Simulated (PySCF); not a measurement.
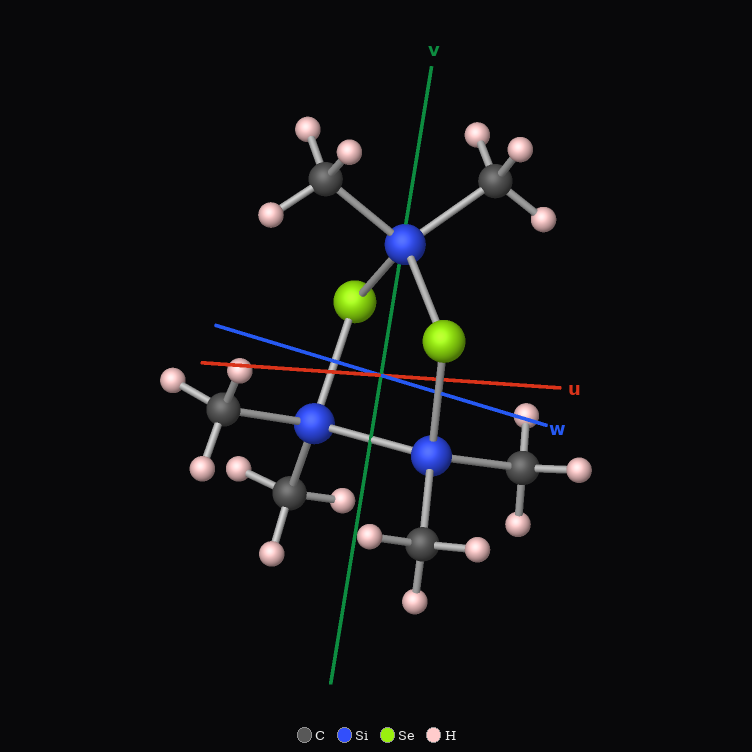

The lines u, v and w are the principal axes of the static dipole polarisability. The geometry was computed by an optimisation with PBE0-D3(BJ)/def2-SVP. No frequency run is at hand to confirm it as a minimum. Level of theory: B3LYP/def2-SVPD (PySCF 2.14.0).

**Along which axis is the molecule most polarisable, and along which least?**

Most along v, least along u.

**Give the three principal values.**

u 188.7, v 235.4, w 208.9 bohr³; mean 211.0, anisotropy 40.6 bohr³.

Cost: the TDDFT B3LYP/def2-SVPD run behind this (29 atoms in its input) needed 5.8 min on one thread of Arm Neoverse V1, with a peak memory of 2.7 GiB. The host was shared with other jobs, which can slow a run.
